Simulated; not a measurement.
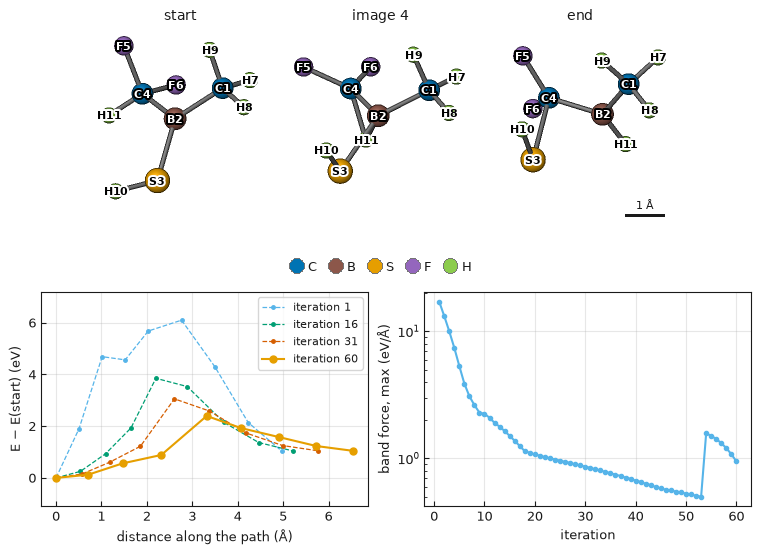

A search for the minimum-energy path of C2H5BF2S by the nudged elastic band. Images are numbered from 0 (start) to 8 (end). The plot follows the band through its iterations. Style: ball-and-stick. Shown from a free direction.

Level of theory: RKS BLYP-D4/6-31G*. Settings: 7 movable images; climbing image; force threshold 0.05 eV/Å; iteration limit 60; optimiser FIRE; largest step 0.02 Å; starting path through a guess of the saddle point.

> Judge this run.

The result isn't final. The band hadn't converged when the run stopped after 60 iterations. The largest component of the band force went from 17 to 0.95 eV/Å. The barrier read from it is provisional: over the last two iterations the highest image moved from 2.38 eV to 2.40 eV. The step length is far from the usual. The first iteration put the highest image at 6.10 eV. The highest point, image 4, lies 2.40 eV above the start and 1.35 eV above the end; the end is at +1.05 eV relative to the start.

The BLYP-D4/6-31G* path search behind this (11 atoms in its input) lasted 14 min of wall time on 2 threads of Intel Xeon Platinum 8259CL (Skylake/Cascade Lake), with a peak memory of 0.17 GiB. The host was shared with other jobs. The program was a development build.
